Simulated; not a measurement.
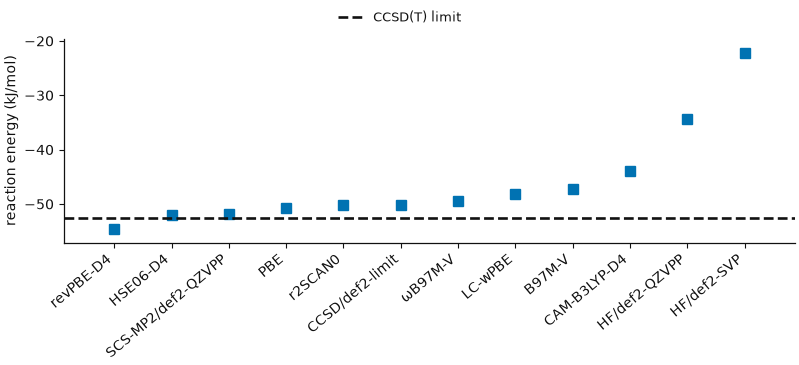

Electronic reaction energy of CH₇FGeO₂Si (CO[SiH](F)[O][GeH3]) + CH₆OSSi (CO[SiH2]S) → C₂H₈OSSi (CO[SiH2]SC) + GeSiH₅O₂F (O[SiH](F)[O][GeH3]) (SMILES in brackets) at several levels (functionals in def2-TZVPP unless a basis is named), isolated molecules at PBE0-D4 triple-zeta geometries, minima by their frequencies, no zero-point or thermal terms. The line is frozen-core CCSD(T) at the basis limit (MP2 extrapolated from triple and quadruple zeta, plus CCSD(T) less MP2 in a smaller set). No dispersion term is added to PBE, r2SCAN0 and LC-wPBE. The distance of SCS-MP2/def2-QZVPP and HF/def2-SVP to the limit includes basis error. The limit lies 4.8 kJ/mol from CCSD(T)/def2-TZVPP, so the line itself is uncertain by a part of that.

### Which level comes closest to the line (CCSD(T) limit), and which misses most?

Closest HSE06-D4 (−52.1 kJ/mol), against −52.5 kJ/mol; farthest HF/def2-SVP (−22.2 kJ/mol).

### What range do the values span, the line included?

From −54.5 kJ/mol (revPBE-D4) to −22.2 kJ/mol (HF/def2-SVP).

Known limits of this run: no scalar relativity up to krypton; outer-core shells are correlated without core-valence functions, which makes the correlated values less sure; one conformer of each flexible molecule.
